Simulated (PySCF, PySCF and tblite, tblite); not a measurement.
**C8H4ClF13: conformers and averaged spectra**

Which conformers does C8H4ClF13 (`C[C@@](F)(Cl)C(F)(F)[C@](F)(C(F)(F)F)C(F)(F)C(F)(F)C(F)F`) populate, and what do their averaged NMR parameters look like?

Computed with tblite 0.8.0 (tight binding) and PySCF 2.14.0 (DFT, with response routines of our own); each step states its level. Atoms count from 0 throughout.

## 1. The starting structure

26 atoms, charge 0, multiplicity 1; geometry from: MMFF94s geometry.

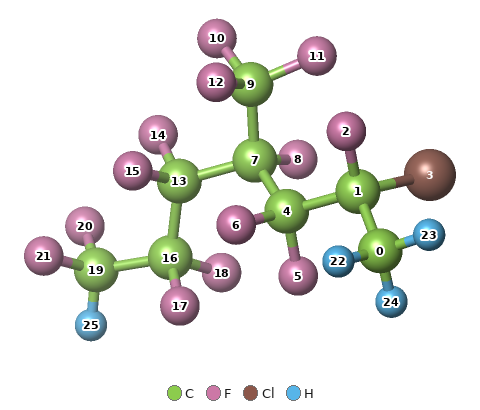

The starting geometry (carbon green, fluorine pink, chlorine brown, hydrogen blue), atoms numbered.

## 2. GFN2-xTB relaxation, conformer 1

Job settings and geometry (Å):

```
{"job": {"xc": "GFN2-xTB", "basis": "xTB", "kind": "relax"}, "charge": 0, "multiplicity": 1}
C     -3.185800     1.194300     0.945200
C     -2.462600     0.177400     0.077300
F     -2.873500    -1.058600     0.499400
Cl    -2.954200     0.418000    -1.623000
C     -0.933700     0.280300     0.287200
F     -0.589000     1.577200     0.000600
F     -0.662800     0.127500     1.606800
C     -0.003000    -0.624700    -0.506700
F     -0.023700    -0.253900    -1.829200
C     -0.453200    -2.070900    -0.402300
F      0.414500    -2.926800    -0.994200
F     -1.636400    -2.274600    -1.026200
F     -0.604200    -2.463800     0.884700
C      1.436800    -0.567100    -0.022300
F      2.183300    -1.346500    -0.841700
F      1.524500    -1.141000     1.223100
C      2.067100     0.821400     0.029900
F      1.483900     1.574000     0.996900
F      1.852000     1.483600    -1.138200
C      3.562800     0.761600     0.308800
F      4.218900     0.095500    -0.666200
F      3.817600     0.118100     1.469000
H     -2.953100     1.058300     2.018500
H     -4.285900     1.068500     0.850600
H     -2.933300     2.230300     0.678500
H      3.971700     1.764400     0.375400
```

Launch:

```sh
> OMP_NUM_THREADS=1 python ens_run.py task.json out
```

The driver reads the study from task.json and runs its stages one after another.

The log of the run:

```text
step      E/eV     max force
  0   -2318.25800    2.131
  1   -2318.43073    0.761
  2   -2318.46833    0.502
  3   -2318.50496    0.481
  4   -2318.52730    0.352
  5   -2318.54406    0.309
  6   -2318.55524    0.224
  7   -2318.56474    0.225
  8   -2318.57313    0.216
  9   -2318.58003    0.201
 10   -2318.58487    0.151
 11   -2318.58825    0.127
 12   -2318.59112    0.136
 13   -2318.59369    0.102
 14   -2318.59563    0.095
 15   -2318.59696    0.060
 16   -2318.59798    0.074
 17   -2318.59898    0.075
 18   -2318.60004    0.075
 19   -2318.60107    0.059
 20   -2318.60192    0.065
 21   -2318.60261    0.059
 22   -2318.60319    0.049
 23   -2318.60374    0.051
 24   -2318.60432    0.050
 25   -2318.60496    0.056
 26   -2318.60562    0.056
 27   -2318.60623    0.054
 28   -2318.60675    0.052
 29   -2318.60724    0.052
 30   -2318.60772    0.052
 31   -2318.60817    0.044
 32   -2318.60855    0.034
 33   -2318.60855    0.034
 34   -2318.60871    0.032
 35   -2318.60907    0.033
 36   -2318.60917    0.031
 37   -2318.60943    0.026
 38   -2318.60959    0.026
 39   -2318.60979    0.028
 40   -2318.60998    0.028
 41   -2318.61020    0.026
 42   -2318.61044    0.027
 43   -2318.61070    0.037
 44   -2318.61100    0.043
 45   -2318.61134    0.041
 46   -2318.61174    0.049
 47   -2318.61222    0.058
 48   -2318.61270    0.049
 49   -2318.61312    0.044
 50   -2318.61348    0.049
 51   -2318.61389    0.051
 52   -2318.61444    0.062
 53   -2318.61507    0.064
 54   -2318.61565    0.052
 55   -2318.61615    0.047
 56   -2318.61659    0.053
 57   -2318.61700    0.058
 58   -2318.61734    0.040
 59   -2318.61763    0.036
 60   -2318.61791    0.041
 61   -2318.61819    0.048
 62   -2318.61845    0.034
 63   -2318.61867    0.036
 64   -2318.61891    0.041
 65   -2318.61920    0.064
 66   -2318.61955    0.066
 67   -2318.61981    0.042
 68   -2318.62002    0.055
 69   -2318.62021    0.029
 70   -2318.62042    0.026
 71   -2318.62054    0.022
 72   -2318.62067    0.023
 73   -2318.62077    0.024
 74   -2318.62090    0.029
 75   -2318.62106    0.027
 76   -2318.62121    0.024
 77   -2318.62134    0.021
 78   -2318.62144    0.021
 79   -2318.62153    0.019
 80   -2318.62161    0.016
 81   -2318.62168    0.016
 82   -2318.62176    0.018
 83   -2318.62183    0.020
 84   -2318.62191    0.018
 85   -2318.62198    0.016
 86   -2318.62206    0.020
 87   -2318.62214    0.024
 88   -2318.62222    0.025
 89   -2318.62231    0.021
 90   -2318.62240    0.022
 91   -2318.62248    0.020
 92   -2318.62254    0.018
 93   -2318.62260    0.019
 94   -2318.62265    0.014
 95   -2318.62275    0.026
 96   -2318.62281    0.024
 97   -2318.62289    0.020
 98   -2318.62294    0.016
 99   -2318.62298    0.015
100   -2318.62302    0.013
101   -2318.62305    0.011
102   -2318.62307    0.011
103   -2318.62309    0.009
104   -2318.62310    0.007
105   -2318.62311    0.006
106   -2318.62312    0.005
107   -2318.62312    0.005
108   -2318.62313    0.004
109   -2318.62313    0.004
```

It took 2.4 s on 1 thread of Intel Xeon 6975P-C, shared host.

Gain 0.365 eV; displacement 0.19 Å root mean square.

## 3. GFN2-xTB relaxation, conformer 2

Job settings and geometry (Å):

```
{"job": {"xc": "GFN2-xTB", "basis": "xTB", "kind": "relax"}, "charge": 0, "multiplicity": 1}
C     -3.057200     1.592200     0.598700
C     -2.293500     0.819700    -0.467000
F     -2.993600    -0.320700    -0.706800
Cl    -2.233200     1.804800    -1.959000
C     -0.886500     0.433100     0.060300
F     -0.271700     1.593800     0.433600
F     -1.034800    -0.278500     1.203100
C      0.069900    -0.315800    -0.857300
F      0.488200     0.511500    -1.865600
C     -0.615500    -1.524600    -1.469200
F     -1.181200    -2.321300    -0.545600
F      0.240900    -2.291100    -2.186600
F     -1.588800    -1.159600    -2.328700
C      1.301100    -0.829500    -0.127800
F      2.128900    -1.399800    -1.044100
F      0.951700    -1.834800     0.734500
C      2.115900     0.215000     0.629600
F      1.427900     0.671900     1.702400
F      2.353600     1.285600    -0.173800
C      3.443100    -0.382900     1.084600
F      3.244100    -1.440100     1.904800
F      4.146200     0.531300     1.798000
H     -3.163300     1.010700     1.528000
H     -4.089800     1.802800     0.253500
H     -2.576700     2.545900     0.858500
H      4.053300    -0.697200     0.242700
```

The log of the run:

```text
step      E/eV     max force
  0   -2318.28209    2.057
  1   -2318.43621    0.734
  2   -2318.47267    0.544
  3   -2318.50958    0.458
  4   -2318.53037    0.337
  5   -2318.54632    0.284
  6   -2318.55682    0.234
  7   -2318.56572    0.224
  8   -2318.57337    0.197
  9   -2318.57976    0.183
 10   -2318.58438    0.150
 11   -2318.58779    0.125
 12   -2318.59077    0.137
 13   -2318.59340    0.093
 14   -2318.59535    0.078
 15   -2318.59667    0.059
 16   -2318.59767    0.074
 17   -2318.59861    0.067
 18   -2318.59955    0.057
 19   -2318.60047    0.055
 20   -2318.60134    0.068
 21   -2318.60213    0.064
 22   -2318.60278    0.057
 23   -2318.60329    0.047
 24   -2318.60378    0.046
 25   -2318.60435    0.052
 26   -2318.60501    0.051
 27   -2318.60567    0.051
 28   -2318.60622    0.053
 29   -2318.60668    0.053
 30   -2318.60711    0.049
 31   -2318.60749    0.038
 32   -2318.60749    0.038
 33   -2318.60767    0.033
 34   -2318.60796    0.027
 35   -2318.60806    0.027
 36   -2318.60832    0.023
 37   -2318.60848    0.023
 38   -2318.60864    0.025
 39   -2318.60877    0.028
 40   -2318.60893    0.027
 41   -2318.60911    0.026
 42   -2318.60933    0.030
 43   -2318.60958    0.040
 44   -2318.60987    0.039
 45   -2318.61019    0.042
 46   -2318.61052    0.042
 47   -2318.61086    0.041
 48   -2318.61124    0.040
 49   -2318.61167    0.039
 50   -2318.61216    0.043
 51   -2318.61269    0.053
 52   -2318.61322    0.058
 53   -2318.61374    0.054
 54   -2318.61418    0.043
 55   -2318.61453    0.039
 56   -2318.61483    0.036
 57   -2318.61510    0.030
 58   -2318.61537    0.034
 59   -2318.61562    0.031
 60   -2318.61582    0.030
 61   -2318.61598    0.026
 62   -2318.61613    0.027
 63   -2318.61631    0.034
 64   -2318.61651    0.027
 65   -2318.61669    0.036
 66   -2318.61682    0.024
 67   -2318.61693    0.019
 68   -2318.61700    0.014
 69   -2318.61706    0.017
 70   -2318.61715    0.018
 71   -2318.61723    0.024
 72   -2318.61733    0.025
 73   -2318.61742    0.023
 74   -2318.61752    0.023
 75   -2318.61763    0.020
 76   -2318.61773    0.018
 77   -2318.61781    0.018
 78   -2318.61789    0.015
 79   -2318.61795    0.017
 80   -2318.61801    0.017
 81   -2318.61807    0.015
 82   -2318.61813    0.016
 83   -2318.61819    0.015
 84   -2318.61825    0.016
 85   -2318.61832    0.018
 86   -2318.61838    0.019
 87   -2318.61842    0.018
 88   -2318.61846    0.015
 89   -2318.61850    0.012
 90   -2318.61853    0.012
 91   -2318.61857    0.011
 92   -2318.61860    0.012
 93   -2318.61863    0.012
 94   -2318.61866    0.011
 95   -2318.61869    0.013
 96   -2318.61873    0.014
 97   -2318.61876    0.011
 98   -2318.61879    0.010
 99   -2318.61881    0.009
100   -2318.61884    0.012
101   -2318.61885    0.009
102   -2318.61887    0.006
103   -2318.61887    0.005
104   -2318.61888    0.007
105   -2318.61888    0.006
106   -2318.61889    0.004
107   -2318.61889    0.004
```

Run time: 2.2 s. Hardware: 1 thread of Intel Xeon 6975P-C, shared host.

Gain 0.337 eV; displacement 0.17 Å root mean square.

## 4. GFN2-xTB relaxation, conformer 3

Job settings and geometry (Å):

```
{"job": {"xc": "GFN2-xTB", "basis": "xTB", "kind": "relax"}, "charge": 0, "multiplicity": 1}
C     -3.750100     0.686500    -0.127600
C     -2.610500    -0.281800    -0.361200
F     -2.825000    -1.347300     0.481700
Cl    -2.684400    -0.858300    -2.048000
C     -1.253700     0.360900     0.012100
F     -1.194000     1.556800    -0.668700
F     -1.311200     0.717600     1.322600
C      0.053800    -0.395400    -0.245800
F      0.192300    -0.609400    -1.598700
C      0.036200    -1.734500     0.449800
F     -0.064400    -1.608500     1.780800
F      1.156700    -2.443300     0.188500
F     -0.976400    -2.519100     0.038200
C      1.220100     0.467500     0.212500
F      1.051100     0.845100     1.521200
F      1.168300     1.641500    -0.475000
C      2.614000    -0.117600     0.079900
F      2.775900    -0.684600    -1.149000
F      2.779700    -1.114900     0.996200
C      3.677800     0.941300     0.337800
F      3.615500     1.941400    -0.583500
F      4.915900     0.400400     0.225800
H     -3.770600     1.037900     0.926900
H     -4.728900     0.193200    -0.308800
H     -3.686400     1.573100    -0.772100
H      3.577200     1.374200     1.337000
```

The log of the run:

```text
step      E/eV     max force
  0   -2318.09768    1.968
  1   -2318.29686    0.743
  2   -2318.33442    0.474
  3   -2318.37648    0.337
  4   -2318.39293    0.326
  5   -2318.40790    0.221
  6   -2318.41750    0.184
  7   -2318.42644    0.244
  8   -2318.43445    0.219
  9   -2318.44158    0.175
 10   -2318.44694    0.133
 11   -2318.45106    0.119
 12   -2318.45454    0.138
 13   -2318.45724    0.100
 14   -2318.45900    0.080
 15   -2318.46028    0.077
 16   -2318.46156    0.080
 17   -2318.46305    0.090
 18   -2318.46463    0.087
 19   -2318.46605    0.097
 20   -2318.46721    0.090
 21   -2318.46822    0.068
 22   -2318.46913    0.066
 23   -2318.46999    0.062
 24   -2318.47091    0.076
 25   -2318.47203    0.088
 26   -2318.47343    0.093
 27   -2318.47507    0.086
 28   -2318.47674    0.086
 29   -2318.47827    0.072
 30   -2318.47965    0.070
 31   -2318.48096    0.065
 32   -2318.48217    0.066
 33   -2318.48322    0.073
 34   -2318.48403    0.051
 35   -2318.48468    0.056
 36   -2318.48527    0.055
 37   -2318.48584    0.051
 38   -2318.48638    0.056
 39   -2318.48687    0.050
 40   -2318.48737    0.046
 41   -2318.48798    0.052
 42   -2318.48874    0.059
 43   -2318.48961    0.059
 44   -2318.49054    0.064
 45   -2318.49156    0.076
 46   -2318.49280    0.087
 47   -2318.49436    0.082
 48   -2318.49617    0.083
 49   -2318.49792    0.078
 50   -2318.49934    0.075
 51   -2318.50045    0.071
 52   -2318.50141    0.070
 53   -2318.50225    0.097
 54   -2318.50323    0.082
 55   -2318.50429    0.060
 56   -2318.50565    0.060
 57   -2318.50613    0.060
 58   -2318.50690    0.049
 59   -2318.50737    0.043
 60   -2318.50788    0.053
 61   -2318.50837    0.054
 62   -2318.50907    0.053
 63   -2318.51005    0.073
 64   -2318.51131    0.069
 65   -2318.51255    0.060
 66   -2318.51363    0.067
 67   -2318.51474    0.071
 68   -2318.51623    0.096
 69   -2318.51799    0.089
 70   -2318.51932    0.087
 71   -2318.52058    0.081
 72   -2318.52159    0.072
 73   -2318.52329    0.085
 74   -2318.52456    0.092
 75   -2318.52604    0.081
 76   -2318.52709    0.082
 77   -2318.52818    0.072
 78   -2318.52923    0.091
 79   -2318.53014    0.074
 80   -2318.53075    0.042
 81   -2318.53123    0.049
 82   -2318.53173    0.069
 83   -2318.53226    0.065
 84   -2318.53270    0.033
 85   -2318.53270    0.033
 86   -2318.53283    0.028
 87   -2318.53317    0.036
 88   -2318.53326    0.036
 89   -2318.53351    0.027
 90   -2318.53368    0.032
 91   -2318.53392    0.040
 92   -2318.53413    0.033
 93   -2318.53433    0.029
 94   -2318.53454    0.031
 95   -2318.53480    0.049
 96   -2318.53509    0.053
 97   -2318.53537    0.040
 98   -2318.53561    0.041
 99   -2318.53585    0.043
100   -2318.53614    0.062
101   -2318.53647    0.054
102   -2318.53679    0.035
103   -2318.53709    0.035
104   -2318.53739    0.050
105   -2318.53771    0.053
106   -2318.53805    0.039
107   -2318.53839    0.041
108   -2318.53872    0.039
109   -2318.53904    0.048
110   -2318.53934    0.035
111   -2318.53961    0.032
112   -2318.53988    0.038
113   -2318.54018    0.052
114   -2318.54050    0.046
115   -2318.54081    0.035
116   -2318.54112    0.036
117   -2318.54145    0.051
118   -2318.54181    0.052
119   -2318.54215    0.037
120   -2318.54246    0.035
121   -2318.54276    0.041
122   -2318.54309    0.053
123   -2318.54346    0.043
124   -2318.54380    0.035
125   -2318.54407    0.039
126   -2318.54429    0.052
127   -2318.54454    0.045
128   -2318.54489    0.039
129   -2318.54519    0.045
130   -2318.54550    0.045
131   -2318.54580    0.036
132   -2318.54609    0.028
133   -2318.54637    0.028
134   -2318.54665    0.032
135   -2318.54691    0.034
136   -2318.54714    0.034
137   -2318.54735    0.031
138   -2318.54757    0.039
139   -2318.54781    0.037
140   -2318.54806    0.030
141   -2318.54830    0.038
142   -2318.54856    0.040
143   -2318.54888    0.039
144   -2318.54929    0.038
145   -2318.54970    0.045
146   -2318.55020    0.048
147   -2318.55077    0.061
148   -2318.55140    0.061
149   -2318.55202    0.060
150   -2318.55261    0.056
151   -2318.55314    0.072
152   -2318.55378    0.081
153   -2318.55439    0.057
154   -2318.55517    0.054
155   -2318.55548    0.048
156   -2318.55625    0.050
157   -2318.55692    0.046
158   -2318.55774    0.056
159   -2318.55855    0.069
160   -2318.55911    0.101
161   -2318.56021    0.063
162   -2318.56121    0.063
163   -2318.56211    0.071
164   -2318.56329    0.078
165   -2318.56488    0.065
166   -2318.56415    0.267
167   -2318.56813    0.115
168   -2318.56974    0.118
169   -2318.56687    0.466
170   -2318.57485    0.079
171   -2318.57676    0.085
172   -2318.57346    0.518
173   -2318.58132    0.070
174   -2318.58326    0.091
175   -2318.58220    0.430
176   -2318.58790    0.092
177   -2318.58937    0.083
178   -2318.59227    0.113
179   -2318.59336    0.069
180   -2318.59429    0.059
181   -2318.59528    0.051
182   -2318.59619    0.050
183   -2318.59678    0.061
184   -2318.59743    0.054
185   -2318.59807    0.065
186   -2318.59868    0.055
187   -2318.59915    0.038
188   -2318.59948    0.038
189   -2318.59985    0.038
190   -2318.60021    0.039
191   -2318.60055    0.038
192   -2318.60085    0.035
193   -2318.60112    0.031
194   -2318.60138    0.027
195   -2318.60166    0.034
196   -2318.60192    0.036
197   -2318.60217    0.031
198   -2318.60242    0.033
199   -2318.60271    0.031
200   -2318.60308    0.041
201   -2318.60345    0.039
202   -2318.60377    0.036
203   -2318.60402    0.033
204   -2318.60428    0.034
205   -2318.60457    0.037
206   -2318.60489    0.043
207   -2318.60521    0.036
208   -2318.60553    0.041
209   -2318.60589    0.040
210   -2318.60635    0.042
211   -2318.60681    0.039
212   -2318.60719    0.027
213   -2318.60745    0.029
214   -2318.60763    0.023
215   -2318.60778    0.022
216   -2318.60788    0.021
217   -2318.60795    0.015
218   -2318.60801    0.014
219   -2318.60807    0.015
220   -2318.60813    0.017
221   -2318.60821    0.019
222   -2318.60830    0.021
223   -2318.60840    0.021
224   -2318.60852    0.022
225   -2318.60865    0.023
226   -2318.60878    0.022
227   -2318.60893    0.027
228   -2318.60910    0.025
229   -2318.60928    0.032
230   -2318.60946    0.033
231   -2318.60963    0.030
232   -2318.60979    0.025
233   -2318.60996    0.025
234   -2318.61014    0.029
235   -2318.61030    0.025
236   -2318.61042    0.030
237   -2318.61051    0.025
238   -2318.61060    0.021
239   -2318.61069    0.019
240   -2318.61078    0.020
241   -2318.61086    0.021
242   -2318.61093    0.023
243   -2318.61100    0.022
244   -2318.61107    0.020
245   -2318.61116    0.020
246   -2318.61124    0.019
247   -2318.61133    0.018
248   -2318.61139    0.014
249   -2318.61144    0.017
250   -2318.61148    0.015
251   -2318.61151    0.014
252   -2318.61153    0.012
253   -2318.61155    0.008
254   -2318.61157    0.009
255   -2318.61158    0.010
256   -2318.61160    0.010
257   -2318.61163    0.009
258   -2318.61165    0.009
259   -2318.61167    0.011
260   -2318.61169    0.011
261   -2318.61171    0.010
262   -2318.61173    0.007
263   -2318.61174    0.005
264   -2318.61174    0.006
265   -2318.61175    0.006
266   -2318.61176    0.006
267   -2318.61176    0.006
268   -2318.61177    0.007
269   -2318.61178    0.006
270   -2318.61179    0.005
271   -2318.61179    0.004
272   -2318.61180    0.004
273   -2318.61180    0.005
274   -2318.61181    0.005
275   -2318.61181    0.005
276   -2318.61182    0.004
277   -2318.61182    0.004
```

Wall time 6.1 s (1 thread of Intel Xeon 6975P-C, shared host).

Relaxing gained 0.514 eV and moved the atoms by 0.91 Å on average (rms).

## 5. GFN2-xTB relaxation, conformer 4

Job settings and geometry (Å):

```
{"job": {"xc": "GFN2-xTB", "basis": "xTB", "kind": "relax"}, "charge": 0, "multiplicity": 1}
C     -3.371600     0.714500     0.617300
C     -2.450300    -0.018600    -0.344000
F     -2.768200    -1.346000    -0.254500
Cl    -2.769600     0.558200    -2.004500
C     -0.973600     0.158300     0.086900
F     -0.740500     1.506300     0.141300
F     -0.836900    -0.278300     1.363100
C      0.133000    -0.464800    -0.754700
F      0.222200     0.193600    -1.953600
C     -0.167500    -1.927200    -1.023700
F      0.850200    -2.553200    -1.663700
F     -1.244900    -2.083400    -1.826000
F     -0.411700    -2.610900     0.118600
C      1.492500    -0.408000    -0.077900
F      2.412200    -0.915600    -0.934000
F      1.511900    -1.238900     1.017900
C      1.964900     0.970300     0.378600
F      1.184900     1.410200     1.400400
F      1.838000     1.870900    -0.626800
C      3.408100     0.904400     0.867900
F      3.815000     2.140100     1.273400
F      4.250900     0.532900    -0.126400
H     -4.421900     0.540600     0.368800
H     -3.211200     1.791100     0.609900
H     -3.249000     0.359300     1.647000
H      3.512000     0.216800     1.712100
```

The log of the run:

```text
step      E/eV     max force
  0   -2318.25181    2.172
  1   -2318.41533    0.690
  2   -2318.44983    0.491
  3   -2318.49099    0.478
  4   -2318.51166    0.303
  5   -2318.52511    0.254
  6   -2318.53514    0.209
  7   -2318.54487    0.197
  8   -2318.55286    0.208
  9   -2318.55849    0.177
 10   -2318.56221    0.148
 11   -2318.56533    0.117
 12   -2318.56830    0.135
 13   -2318.57070    0.102
 14   -2318.57229    0.071
 15   -2318.57334    0.064
 16   -2318.57422    0.068
 17   -2318.57509    0.069
 18   -2318.57598    0.069
 19   -2318.57683    0.068
 20   -2318.57760    0.072
 21   -2318.57826    0.050
 22   -2318.57880    0.046
 23   -2318.57928    0.044
 24   -2318.57980    0.049
 25   -2318.58042    0.056
 26   -2318.58108    0.060
 27   -2318.58168    0.062
 28   -2318.58218    0.054
 29   -2318.58264    0.050
 30   -2318.58311    0.042
 31   -2318.58354    0.041
 32   -2318.58390    0.040
 33   -2318.58421    0.040
 34   -2318.58450    0.034
 35   -2318.58450    0.034
 36   -2318.58464    0.026
 37   -2318.58490    0.024
 38   -2318.58498    0.024
 39   -2318.58523    0.025
 40   -2318.58538    0.031
 41   -2318.58556    0.032
 42   -2318.58578    0.030
 43   -2318.58606    0.031
 44   -2318.58633    0.030
 45   -2318.58656    0.030
 46   -2318.58678    0.031
 47   -2318.58705    0.037
 48   -2318.58737    0.042
 49   -2318.58766    0.034
 50   -2318.58789    0.028
 51   -2318.58810    0.033
 52   -2318.58832    0.033
 53   -2318.58854    0.028
 54   -2318.58875    0.033
 55   -2318.58898    0.032
 56   -2318.58923    0.029
 57   -2318.58947    0.028
 58   -2318.58967    0.023
 59   -2318.58982    0.022
 60   -2318.58997    0.026
 61   -2318.59014    0.030
 62   -2318.59031    0.030
 63   -2318.59047    0.026
 64   -2318.59062    0.030
 65   -2318.59078    0.027
 66   -2318.59095    0.030
 67   -2318.59113    0.027
 68   -2318.59133    0.033
 69   -2318.59154    0.035
 70   -2318.59174    0.023
 71   -2318.59188    0.020
 72   -2318.59197    0.015
 73   -2318.59203    0.017
 74   -2318.59208    0.013
 75   -2318.59212    0.013
 76   -2318.59217    0.020
 77   -2318.59222    0.016
 78   -2318.59228    0.014
 79   -2318.59232    0.012
 80   -2318.59236    0.014
 81   -2318.59240    0.013
 82   -2318.59244    0.014
 83   -2318.59249    0.013
 84   -2318.59252    0.012
 85   -2318.59256    0.010
 86   -2318.59260    0.015
 87   -2318.59265    0.016
 88   -2318.59271    0.018
 89   -2318.59278    0.021
 90   -2318.59285    0.017
 91   -2318.59294    0.016
 92   -2318.59301    0.021
 93   -2318.59309    0.019
 94   -2318.59316    0.020
 95   -2318.59323    0.021
 96   -2318.59330    0.018
 97   -2318.59337    0.016
 98   -2318.59345    0.020
 99   -2318.59351    0.021
100   -2318.59355    0.013
101   -2318.59357    0.008
102   -2318.59359    0.010
103   -2318.59361    0.013
104   -2318.59363    0.013
105   -2318.59365    0.010
106   -2318.59366    0.007
107   -2318.59367    0.007
108   -2318.59368    0.006
109   -2318.59369    0.005
110   -2318.59369    0.004
111   -2318.59370    0.005
112   -2318.59370    0.005
113   -2318.59370    0.003
```

It took 2.3 s on 1 thread of Intel Xeon 6975P-C, shared host.

The energy fell by 0.342 eV, and the atoms moved 0.16 Å (root mean square).

[end of part 1 of 4]
